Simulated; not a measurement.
**CHClFNSi: vertical energies of changing the electron count from a Python script**

What does it cost to change the electron count of CHClFNSi? Aim: vertical energies of changing the electron count, for CHClFNSi, run from a script. SMILES: N#C[SiH](F)Cl.

Computed with the Python package of the program. Level of theory: MP2/def2-SVPD.

### Step 1. Starting point

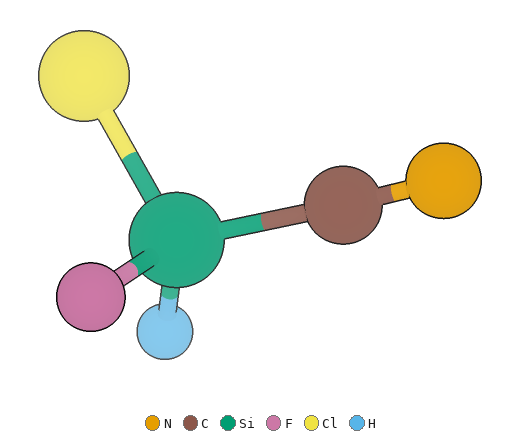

The structure that the script starts from, seen from a chosen angle (nitrogen amber, carbon brown, silicon teal, fluorine pink, chlorine yellow, hydrogen blue).

No structure file is read: the coordinates are typed or built in the script.

### Step 2. The script

ip_chclfnsi.py reads:

```python
'''Removing and adding an electron on CHClFNSi at fixed geometry.'''

import logging
import sys

import dft

logging.basicConfig(stream=sys.stdout, format='%(name)s: %(message)s')
log = logging.getLogger('run')
log.setLevel(logging.INFO)

BASIS_SET = 'def2-SVPD'
LEVEL = 'MP2'


def energy_of(molecule, charge=0, unpaired=0):
    calc = (
        molecule.calculation()
        .basis(gaussian=BASIS_SET)
        .correlation(LEVEL)
    )
    if charge:
        calc = calc.charge(charge)
    if unpaired:
        calc = calc.spin('collinear', total=unpaired)
    return calc.run(threads=1).report['free_energy_ev']

GEOMETRY = '''
N    -2.01710    0.29340    1.43630
C    -1.12410    0.21090    0.75720
Si    0.35490    0.01550   -0.35190
F     1.59960    1.07790    0.07540
Cl    1.16090   -1.88800   -0.18300
H     0.06790    0.22620   -1.78010
'''

mol = dft.Crystal.molecule()
for line in GEOMETRY.strip().splitlines():
    symbol, *xyz = line.split()
    mol = mol.atom(symbol, [float(v) for v in xyz])

# total-energy differences at one geometry
parent = energy_of(mol, 0, 0)
cation = energy_of(mol, 1, 1)
log.info(f'E(N)   = {parent:.5f} eV')
log.info(f'E(N-1) = {cation:.5f} eV  (1 unpaired)')
log.info(f'vertical ionisation energy {cation - parent:.3f} eV')
anion = energy_of(mol, -1, 1)
log.info(f'E(N+1) = {anion:.5f} eV  (1 unpaired)')
log.info(f'vertical electron affinity {parent - anion:.3f} eV' + ('' if anion < parent else ' (unbound in this basis)'))
log.info(f'fundamental gap IP - EA = {cation + anion - 2 * parent:.3f} eV')
```

### Step 3. What the engine is handed

The engine receives this input (first run):

```yaml
crystal:
  periodic: [false, false, false]
  atoms:
    - { symbol: "N", position_ang: [-2.0171, 0.2934, 1.4363] }
    - { symbol: C, position_ang: [-1.1241, 0.2109, 0.7572] }
    - { symbol: Si, position_ang: [0.3549, 0.0155, -0.3519] }
    - { symbol: F, position_ang: [1.5996, 1.0779, 0.0754] }
    - { symbol: Cl, position_ang: [1.1609, -1.888, -0.183] }
    - { symbol: H, position_ang: [0.0679, 0.2262, -1.7801] }
basis:
  gaussian:
    orbitals: def2-SVPD
correlation:
  method: mp2
```

### Step 4. Launch

On the command line:

```console
> python ip_chclfnsi.py
```

Output:

```text
run: E(N)   = -25611.90089 eV
run: E(N-1) = -25599.10997 eV  (1 unpaired)
run: vertical ionisation energy 12.791 eV
run: E(N+1) = -25611.25112 eV  (1 unpaired)
run: vertical electron affinity -0.650 eV (unbound in this basis)
run: fundamental gap IP - EA = 13.441 eV
```

Run time: 34 s. Hardware: 1 thread of Intel Xeon 6975P-C (Granite Rapids), shared host; peak memory 0.49 GiB.

### Step 5. Inputs of later runs

The engine's inputs for the other runs:

Run 2, against run 1:

```diff
@@ -12,0 +13,4 @@
+magnetization:
+  spin_polarized: true
+  initial_magnetization: 1.0
+total_charge: 1.0
```

Run 3, against run 1:

```diff
@@ -12,0 +13,4 @@
+magnetization:
+  spin_polarized: true
+  initial_magnetization: 1.0
+total_charge: -1.0
```

Lines on the test bed's own set-up are left out of the output.

### Step 6. What each run gave

One row for each of the 3 runs:

| run | system | unpaired or total moment | energy (eV) | <S²> | iterations in all | CPU time (s) |
| --- | --- | --- | --- | --- | --- | --- |
| 1 | CHClFNSi | not set | -25611.9009 | 0.00 | 16 | 1.8 |
| 2 | CHClFNSi, charge +1 | 1 | -25599.1100 | 0.76 | 183 | 24 |
| 3 | CHClFNSi, charge -1 | 1 | -25611.2511 | 0.79 | 57 | 8.5 |

Totals carry meaning only in balanced differences at one level of theory.

### Step 7. Results

| quantity | value |
| --- | --- |
| vertical ionisation energy | 12.791 eV |
| vertical electron affinity | -0.650 eV |
| runs compared | 3 |

**Reading.** The ionisation energy is a difference of two total energies at the neutral geometry. The added electron isn't bound in this basis, so the negative affinity reflects the basis as much as the molecule. At this unrelaxed geometry removing an electron costs 12.79 eV and an added one is unbound in this basis (by 0.65 eV). Notes:
- The geometry is a force-field or estimated start, not a minimum of this method, and the basis set is short of its limit. All parts are taken at fixed geometry, without zero-point energy. At an unrelaxed start these energies can be a whole eV from those at the minimum, and a small affinity can change sign.
- A negative electron affinity means that the anion is unbound here; its size hangs on the basis and tends to about zero as the basis grows, and so does its part in any gap built on it.
